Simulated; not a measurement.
# Te2Pd monolayer (1T) under uniaxial strain along the armchair direction, normal to a, with the width clamped

Aim: how do the optical modes of Te2Pd monolayer (1T) shift and split under this strain?

Method: DFT PBEsol, scalar-relativistic, plane waves, PAW; PAW set soft_1.

## Step 1: The starting structure

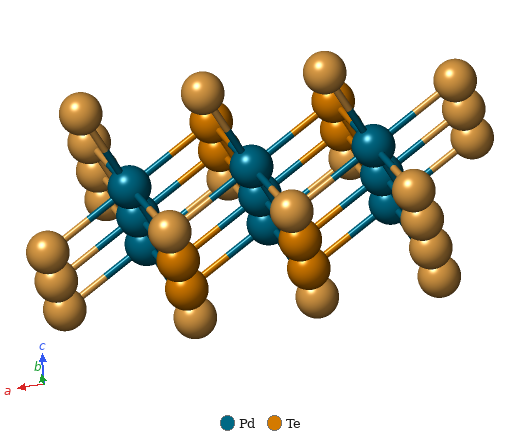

Start, viewed from a free direction; palladium blue, tellurium orange. 2×2×1 cells are drawn. Some periodic images of atoms are drawn too.

The cell holds 3 atoms: 1 Pd and 2 Te. Cell: a = 3.880 Å, b = 3.880 Å, c = 30.424 Å, α = 90.0°, β = 90.0°, γ = 120.0°. Vacuum lies along c. The height across the vacuum is the one that the program set for its solve, not the one typed.

## Step 2: A rough relaxation first

A rough relaxation comes first, because large forces or stress need no tight tolerances yet. The program lengthens the typed cell of 20.0 Å along the normal to 30.4 Å, as its cut-off of the electrostatics needs, and moves no atom.

Contents of input.yaml:

```yaml
crystal:
  lattice:
    - [3.88, 0.0, 0.0]
    - [-1.94, 3.36018, 0.0]
    - [0.0, 0.0, 20.0]
  atoms:
    - { symbol: Pd, position: [0.0, 0.0, 0.5] }
    - { symbol: Te, position: [0.333333, 0.666667, 0.5828] }
    - { symbol: Te, position: [0.666667, 0.333333, 0.4172] }
  periodic: [true, true, false]
kpoints:
  mp_grid: { grid: [6, 6, 1] }
hamiltonian:
  xc: pbesol
  pseudopotentials: { kind: paw, paw: { folder: soft_1 }, xc_functional: pbe }
scf:
  occupations: { method: gaussian, width: 0.1 }
output:
  forces: true
  stress: true
  eigenvalues: true
relax:
  adjacent_minimum: "off"
  f_tol: 0.05
  max_steps: 80
  cell: { stress_2d_tol: 0.02 }
```

Started as:

```
$ dft run input.yaml --threads 4 --pin off --max-ram 16384MiB --backend cpu --events-out ev --progress --plain --runs-dir out
```

Numbers of over 12 decimals in the logs are rounded to 6 here.

The log of the run:

```text
[...]
F+E_penalty+E_count = -20710.51499151 eV   max|allowed force component| = 1.364e-2 eV/Å   (the final SCF, on the basis selected at the relaxed cell)
  cell:  # Å, volume = 416.2118 Å³
    - [3.974511, 0.0, 0]
    - [-1.987255, 3.442027, 0]
    - [0, 0, 30.424]
  atoms:
    - { symbol: Pd, position: [0, 0, 0.328688] }
    - { symbol: Te, position: [0.333333, 0.666667, 0.373285] }
    - { symbol: Te, position: [0.666667, 0.333333, 0.284090] }
[key lines of the parts left out:]
SCF converged after 8 iterations
Free energy (F): -20710.514992 eV
Fermi energy:    -4.415271 eV
P = ½ c Tr σ = -0.0110 N/m
```

Wall time 4.3 s (4 threads of AMD EPYC 9R45, shared host); peak memory 0.77 GiB; 15 s of CPU time.

Step by step:

```
step  energy less that of the first step (eV)  largest force component (eV/Å)  volume (Å³)
   1                                   0.0000                          1.3732       396.65
   2                                  -0.3676                          0.1611       390.10
   3                                  -0.4131                          0.2445       407.89
   4                                  -0.4238                          0.0138       416.21
  5*                                  -0.4247                          0.0136       416.21
```

Relaxation steps marked * repeat the geometry before them on a plane-wave basis chosen anew for their cell, so energy and pressure can jump there.

The run keeps the 12 symmetry operations that it works with, so distortions that break them were not tested.

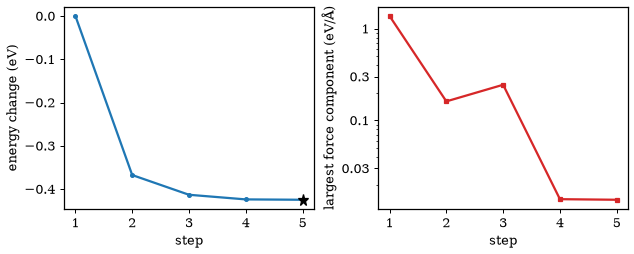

Energy and largest force along the relaxation. Stars mark steps on a basis chosen anew.

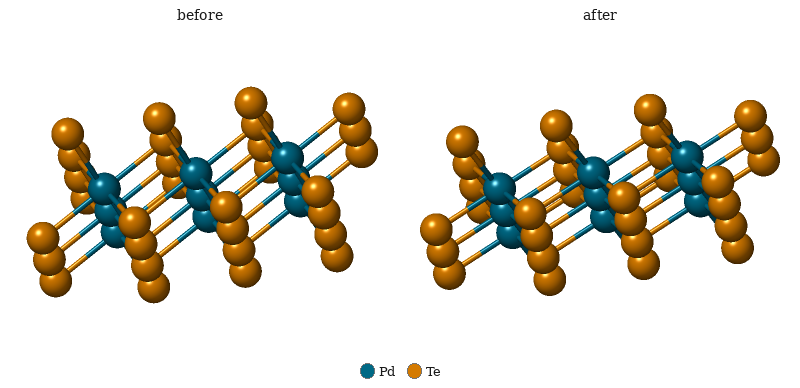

The structure before and after the relaxation, drawn at the same scale.

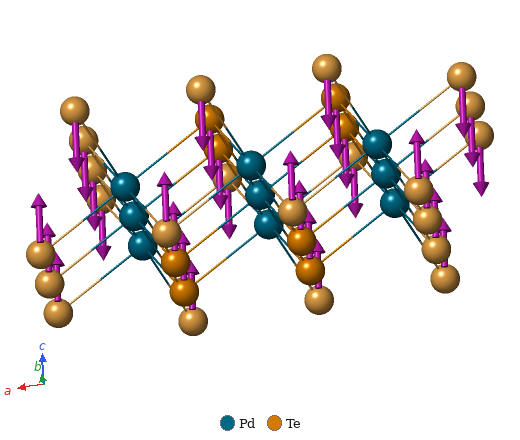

Displacements in the relaxation, exaggerated, measured against the changing cell; the longest in the cell stands for 0.30 Å. 2×2×1 cells are drawn. Some periodic images of atoms are drawn too.

```
cell as run  before  after  change
      a (Å)   3.880  3.975  +2.4 %
      b (Å)   3.880  3.975  +2.4 %
```

The atoms that moved most (Å, along periodic axes as changes of fractional coordinates times the final cell, across vacuum about the mean position):

```
atom     dx     dy      dz  length
 Te2  0.000  0.000  -0.299   0.299
 Te3  0.000  0.000   0.299   0.299
```

The relaxed structure:

```
Pd Te
1.0
     3.97451    0.00000    0.00000
    -1.98726    3.44203    0.00000
     0.00000    0.00000   30.42400
Pd Te
1 2
Direct
  0.00000 0.00000 0.32869
  0.33333 0.66667 0.37329
  0.66667 0.33333 0.28409
```

Numbers from this step:

- gap on the k-mesh: 0.4778 eV
- area per atom: 4.56 Å²

The relaxation ends with a largest force component of 0.014 eV/Å.

## Step 3: Bringing the structure to rest

Harmonic phonons are second derivatives at a point where the forces vanish, and they are wanted at zero stress, so atoms and cell are relaxed first.

Contents of input.yaml:

```yaml
crystal:
  lattice:
    - [3.9745109895, 0.0, 0.0]
    - [-1.9872554947, 3.4420274845, 0.0]
    - [0.0, 0.0, 30.424]
  atoms:
    - { symbol: Pd, position: [0.0, 0.0, 0.328687878] }
    - { symbol: Te, position: [0.3333333333, 0.6666666667, 0.3732854572] }
    - { symbol: Te, position: [0.6666666667, 0.3333333333, 0.2840902988] }
  periodic: [true, true, false]
kpoints:
  mp_grid: { grid: [12, 12, 1] }
hamiltonian:
  xc: pbesol
  pseudopotentials: { kind: paw, paw: { folder: soft_1 }, xc_functional: pbe }
scf:
  occupations: { method: gaussian, width: 0.02 }
output:
  forces: true
  stress: true
  eigenvalues: true
  write_density: true
  write_potential: true
  elf: true
  volumetric_format: npy
relax:
  adjacent_minimum: "off"
  f_tol: 0.005
  max_steps: 80
  cell: { stress_2d_tol: 0.02 }
```

The log of the run:

```text
[...]
Crystal: 3 atoms, lattice volume = 416.212 Å³
Basis set: ecut = 420 eV, 8213 PW (Γ), exchange–correlation on 54×54×432 points (8 copies of the dense FFT grid, shifted against one another)
Bands: 30, of which v1, the nominal top of the filled ones, is band 25 counted from 1 (24 counted from 0)
Symmetry: 12 space group operations
[...]
k-points: 19 of 144
[...]
SCF iter   1: F=—  HF=-20714.156560 eV  |F-HF|=—  |Δ(HF+E_count)|=         —  Δρ=6.43e-2  dr2=2.59e1  ethr=3.10e-3  ⟨swp⟩=19.1  Hψ=4534  notcnv=0
[...]
SCF iter  10: F=-20710.536644 eV  HF=-20710.536644 eV  |F-HF|=7.16e-8  |Δ(HF+E_count)|=   2.92e-7  Δρ=2.90e-6  dr2=8.30e-8  ethr=2.00e-10  ⟨swp⟩=27.0  Hψ=6521  notcnv=0
SCF 1 converged in 10 iterations: F = -20710.536644 eV  dr2 = 8.30e-8
[...]
relax step   1: F+E_penalty+E_count = -20710.53664435 eV  Δ(F+E_penalty+E_count) = +0.000e0 eV  max|allowed force component| = 2.782e-2 eV/Å  Δτ_max = 0.0000 Å  P = -0.103 N/m  Ω = 416.212 Å³  fix = [c, alpha, beta]  reactions: c -0.000 N/m  (10 SCF iters, dr2 threshold 1.00e-7 eV, accepted)
Crystal: 3 atoms, lattice volume = 414.261 Å³
Basis set: ecut = 420 eV, 8201 PW (Γ), exchange–correlation on 54×54×432 points (8 copies of the dense FFT grid, shifted against one another)
[...]
SCF iter   6: F=-20710.536568 eV  HF=-20710.536568 eV  |F-HF|=1.62e-8  |Δ(HF+E_count)|=   4.59e-8  Δρ=2.57e-6  dr2=3.24e-8  ethr=9.68e-11  ⟨swp⟩=18.5  Hψ=5587  notcnv=0
SCF 2 converged in 6 iterations: F = -20710.536568 eV  dr2 = 3.24e-8
relax step   2: F+E_penalty+E_count = -20710.53656834 eV  Δ(F+E_penalty+E_count) = +7.601e-5 eV  max|allowed force component| = 7.660e-2 eV/Å  Δτ_max = 0.0165 Å  P = -0.219 N/m  Ω = 414.261 Å³  energy of the carried Pulay correction = +8.719e-5 eV  fix = [c, alpha, beta]  (6 SCF iters, dr2 threshold 4.84e-8 eV, rejected (line search))
Crystal: 3 atoms, lattice volume = 414.678 Å³
[...]
SCF iter  10: F=-20710.537143 eV  HF=-20710.537143 eV  |F-HF|=1.46e-11  |Δ(HF+E_count)|=  1.82e-11  Δρ=5.59e-9  dr2=1.16e-13  ethr=1.00e-12  ⟨swp⟩=11.2  Hψ=3609  notcnv=0
SCF 3 converged in 10 iterations: F = -20710.537143 eV  dr2 = 1.16e-13
relax step   3: F+E_penalty+E_count = -20710.53714309 eV  Δ(F+E_penalty+E_count) = -4.987e-4 eV  max|allowed force component| = 9.212e-3 eV/Å  Δτ_max = 0.0081 Å  P = -0.075 N/m  Ω = 414.678 Å³  energy of the carried Pulay correction = +6.855e-5 eV  fix = [c, alpha, beta]  reactions: c -0.000 N/m  (10 SCF iters, accepted)
[...]
relax step   4: F+E_penalty+E_count = -20710.53720485 eV  Δ(F+E_penalty+E_count) = -6.177e-5 eV  max|allowed force component| = 2.763e-4 eV/Å  Δτ_max = 0.0004 Å  P = -0.010 N/m  Ω = 414.179 Å³  energy of the carried Pulay correction = +9.090e-5 eV  fix = [c, alpha, beta]  reactions: c -0.000 N/m  (5 SCF iters, dr2 threshold 8.64e-9 eV, accepted)
[...]
SCF iter   1: F=—  HF=-20710.537030 eV  |F-HF|=—  |Δ(HF+E_count)|=         —  Δρ=7.31e-6  dr2=1.72e-7  ethr=2.26e-6  ⟨swp⟩=5.5  Hψ=6620  notcnv=0
eigensolver tolerance schedule: the retry pair's looser diagonalisation over-reported the residual by 6545.22 of it (diagonalisation noise at an unbounded share of the residual, at the tolerance the schedule requests for it); recorded, not acted on — ethr = c·dr2/N_el stays at c = 1.0e-1
[...]
SCF iter   2: F=—  HF=-20710.537118 eV  |F-HF|=—  |Δ(HF+E_count)|=   8.75e-5  Δρ=5.46e-6  dr2=1.98e-7  ethr=3.45e-10  ⟨swp⟩=5.7  Hψ=2068  notcnv=0
[...]
SCF iter   9: F=-20710.537118 eV  HF=-20710.537118 eV  |F-HF|=1.42e-10  |Δ(HF+E_count)|=  2.91e-11  Δρ=2.22e-8  dr2=1.56e-12  ethr=1.00e-12  ⟨swp⟩=11.5  Hψ=4068  notcnv=0
SCF 5 converged in 9 iterations: F = -20710.537118 eV  dr2 = 1.56e-12
relax step   5: F+E_penalty+E_count = -20710.53711782 eV  Δ(F+E_penalty+E_count) = +8.703e-5 eV  max|allowed force component| = 2.595e-4 eV/Å  Δτ_max = 0.0000 Å  P = -0.009 N/m  Ω = 414.179 Å³  fix = [c, alpha, beta]  reactions: c -0.000 N/m  stress off target by 9.43e-3 N/m on what of the cell is left free  SCF on the basis re-selected at this cell (its energy is not comparable with the rows above)  (9 SCF iters)
basis re-selected at this cell: Δ(F+E_penalty+E_count) = +8.703e-5 eV, ΔP = +0.000 N/m vs the last step (what re-selecting the basis moved, of the pressure what is left beyond the Pulay correction that the steps carried, after the strain that the cell walked since its last selection, with what the two solves' SCF thresholds leave and, on support functions, any second-order correction that the steps lacked; it is no m [...]
SCF converged after 9 iterations
Free energy (F): -20710.537118 eV
[...]
Internal energy: -20710.537118 eV  (E = F + TS)
E sigma→0 (E₀):  -20710.537118 eV
Fermi energy:    -4.468815 eV
[...]
--- Forces (eV/Å), atoms counted from 1 ---
  atom   1  Pd     0.00000000     0.00000000     0.00000000
  atom   2  Te    -0.00000000     0.00000000    -0.00025946
  atom   3  Te     0.00000000     0.00000000     0.00025946
  max |Σ_I F_I| component: 2.31e-18 eV/Å
--- 2D stress c σ (N/m, compression-positive) ---
       -0.009434      -0.000000      -0.000000
       -0.000000      -0.009434      -0.000000
       -0.000000      -0.000000      -0.000000
  P = ½ c Tr σ = -0.0094 N/m
--- Band table (eV; the first three rows and the last of 19) ---
  k-point 0: bands = [... 21 lower, -6.6768, -5.3683, -4.5898, -4.5898, -2.8311, -2.8311, -0.6737 (-0.6748°), -0.6296, ... 1 higher]
  k-point 1: bands = [... 21 lower, -6.7490, -5.2638, -4.9404, -4.6980, -3.2984, -2.9040, -0.5251 (-0.5266°), -0.3960, ... 1 higher]
  k-point 2: bands = [... 21 lower, -6.9896, -5.6773, -5.0278, -4.9585, -4.1274, -3.0181, -0.2292 (-0.2309°), -0.1101, ... 1 higher]
  k-point 18: bands = [... 21 lower, -8.0442, -7.2099, -6.7149, -6.7149, -4.0349, -4.0349, 0.4066, 1.8752, ... 1 higher]
  ° read free of the cell's end (the report's vacuum.weakly_bound_levels)
--- Relaxed structure (4 steps of the walk, 3 accepted, 1 SCFs on fresh bases) ---
[...]
cell:  # Å, volume = 414.1787 Å³
    - [3.964792, -2.879691130917484e-11, 0]
    - [-1.982396, 3.433610, 0]
    - [0, 0, 30.424]
  atoms:
    - { symbol: Pd, position: [0, 0, 0.328688] }
    - { symbol: Te, position: [0.333333, 0.666667, 0.373565] }
    - { symbol: Te, position: [0.666667, 0.333333, 0.283811] }
```

Wall time 8.9 s (4 threads); peak memory 0.88 GiB; 33 s of CPU time.

Relaxation path:

```
step  energy less that of the first step (eV)  largest force component (eV/Å)  volume (Å³)
   1                                   0.0000                          0.0278       416.21
   2                                   0.0001                          0.0766       414.26
   3                                  -0.0005                          0.0092       414.68
   4                                  -0.0006                          0.0003       414.18
  5*                                  -0.0005                          0.0003       414.18
```

Relaxation steps marked * repeat the geometry before them on a plane-wave basis chosen anew for their cell, so energy and pressure can jump there. Relaxation step 2 was tried and not accepted.

Forces are held to the 12 operations that the run works with; a distortion that breaks them can't arise in this run.

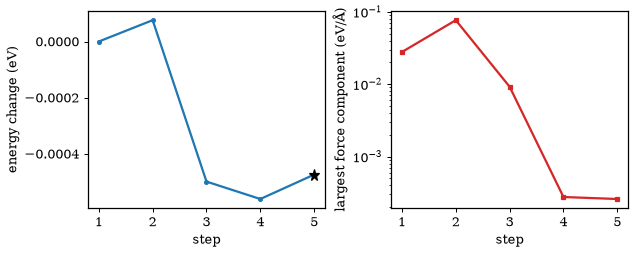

Energy and largest force along the relaxation. Stars mark steps on a basis chosen anew.

```
cell as run  before  after  change
      a (Å)   3.975  3.965  -0.2 %
      b (Å)   3.975  3.965  -0.2 %
```

Final coordinates:

```xyz
3
Lattice="3.9648 0.0000 0.0000 -1.9824 3.4336 0.0000 0.0000 0.0000 30.4240" Properties=species:S:1:pos:R:3
Pd    0.0000    0.0000   10.0000
Te    0.0000    2.2891   11.3653
Te    1.9824    1.1445    8.6347
```

This step gave:

```yaml
gap_on_the_k_mesh: 0.2437 eV
area_per_atom: 4.538 Å²
```

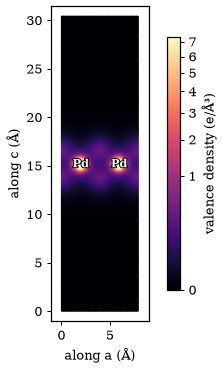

Valence density in the ac plane at fractional y = 0.000, with atoms of Pd within 0.2 Å of it. It is the smooth field of the valence electrons, not physical close to the nuclei. The map starts off the cell's origin, so that atoms lie inside it. The colour scale is stretched toward low values.

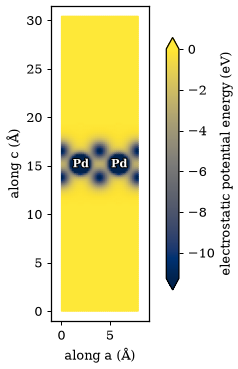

Electrostatic potential energy in the ac plane at fractional y = 0.000, with atoms of Pd within 0.2 Å of it. With pseudopotentials it is smooth inside the atoms' cores, unlike the true potential. The map starts off the cell's origin, so that atoms lie inside it.

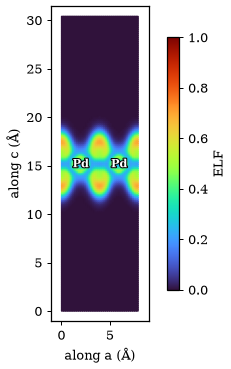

ELF in the ac plane at fractional y = 0.000, with atoms of Pd within 0.2 Å of it. It is the smooth field of the valence electrons, not physical close to the nuclei. The map starts off the cell's origin, so that atoms lie inside it.

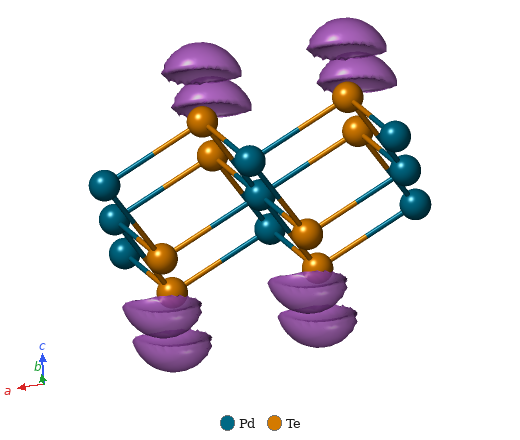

Surface of ELF = 0.76. 2×2×1 cells are drawn.

## Step 4: Tight relaxation

Phonons need small forces and stress, so the relaxation is finished with tight tolerances on 12×12×1 k points.

input.yaml, the sections that differ from step 3:

```yaml
crystal:
  lattice:
    - [3.9647917863, 0.0, 0.0]
    - [-1.9823958931, 3.4336104076, 0.0]
    - [0.0, 0.0, 30.424]
  atoms:
    - { symbol: Pd, position: [0.0, 0.0, 0.328687878] }
    - { symbol: Te, position: [0.3333333333, 0.6666666667, 0.3735649888] }
    - { symbol: Te, position: [0.6666666667, 0.3333333333, 0.2838107672] }
  periodic: [true, true, false]
relax:
  adjacent_minimum: "off"
  f_tol: 0.001
  max_steps: 60
  cell: { stress_2d_tol: 0.002 }
# kpoints, hamiltonian, scf, output: as in step 3
```

The log of the run:

```text
[...]
Crystal: 3 atoms, lattice volume = 414.179 Å³
Basis set: ecut = 420 eV, 8201 PW (Γ), exchange–correlation on 54×54×432 points (8 copies of the dense FFT grid, shifted against one another)
Bands: 30, of which v1, the nominal top of the filled ones, is band 25 counted from 1 (24 counted from 0)
Symmetry: 12 space group operations
[...]
k-points: 19 of 144
[...]
° read free of the cell's end (the report's vacuum.weakly_bound_levels)
--- Relaxed structure (2 steps of the walk, 2 accepted, 1 SCFs on fresh bases) ---
[...]
cell:  # Å, volume = 414.0893 Å³
    - [3.964364, -2.8864408086708076e-11, 0]
    - [-1.982182, 3.433240, 0]
    - [0, 0, 30.424]
  atoms:
    - { symbol: Pd, position: [0, 0, 0.328687878] }
    - { symbol: Te, position: [0.333333, 0.666667, 0.373571] }
    - { symbol: Te, position: [0.666667, 0.333333, 0.283805] }
[key lines of the parts left out:]
SCF converged after 11 iterations
Free energy (F): -20710.537117 eV
Fermi energy:    -4.468489 eV
P = ½ c Tr σ = -0.0005 N/m
```

Wall time 6.3 s (4 threads); peak memory 0.87 GiB; 23 s of CPU time.

Little changed from the start: no atom moved by 0.005 Å and no cell edge by 0.1 %.

Numbers from this step:

```
gap on the k-mesh : 0.2424 eV
area per atom     : 4.537 Å²
```

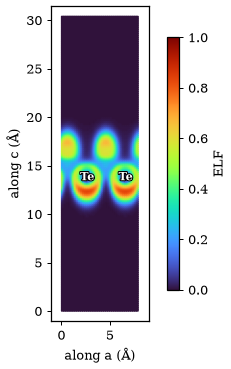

ELF in the ac plane at fractional y = 0.333, with atoms of Te within 0.2 Å of it. It is the smooth field of the valence electrons, not physical close to the nuclei.

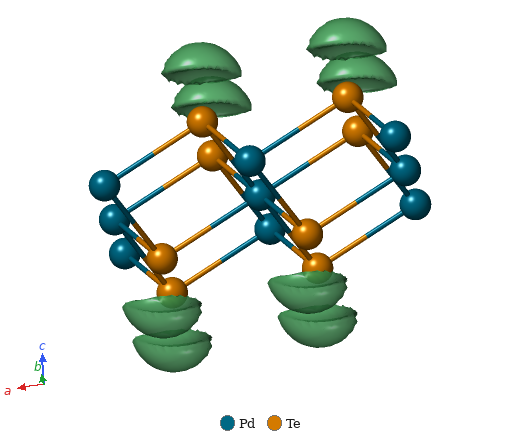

Surface of ELF = 0.76. 2×2×1 cells are drawn.

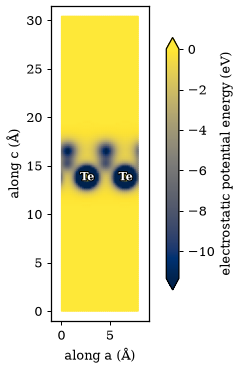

Electrostatic potential energy in the ac plane at fractional y = 0.333, with atoms of Te within 0.2 Å of it. With pseudopotentials it is smooth inside the atoms' cores, unlike the true potential.

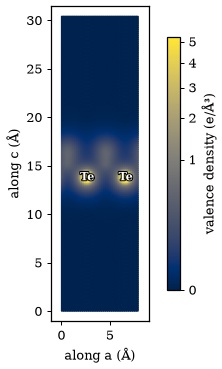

Valence density in the ac plane at fractional y = 0.333, with atoms of Te within 0.2 Å of it. It is the smooth field of the valence electrons, not physical close to the nuclei. The colour scale is stretched toward low values.

The largest force component left is 0.30 meV/Å, within the tolerances set.

(Continued in part 2 of 3.)

[Logs are printed without paths, hosts, clocks, repeated set-up lines and the standing remarks that a program may print on its own settings, such as how far it seeks lower states.]

[Hosts, paths, dates, database ids (printed as entryN), source tags and the programs' standing remarks are cut or masked in the printed files.]
